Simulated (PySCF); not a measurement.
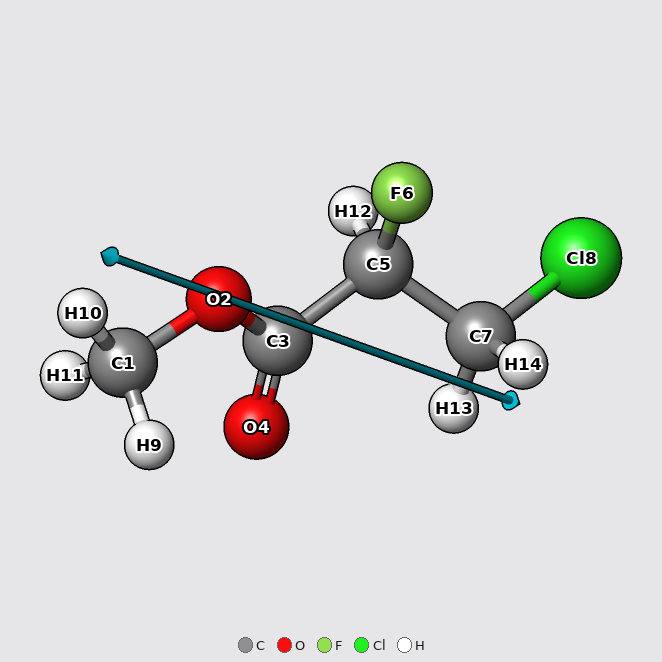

The double arrow shows the direction of the transition dipole to excited singlet state 5 (its length means nothing). Computed geometry: GFN2-xTB optimisation. No frequency run is at hand to confirm it as a minimum. Level of theory: TDDFT CAM-B3LYP/def2-SVPD, vertical, gas phase, core orbitals frozen in the response (PySCF 2.14.0).

**Give its energy, strength and character.**

8.22 eV (151 nm), oscillator strength 0.14, of mixed character, with the largest part HOMO−3 → LUMO (weight 0.45); transition dipole 2.11 D.

Timing: the TDDFT CAM-B3LYP/def2-SVPD run behind this (14 atoms in its input) needed 29 s of wall time on one thread of AMD EPYC 9R45, with a peak memory of 1 GiB. The host was shared with other jobs, which can slow a run.
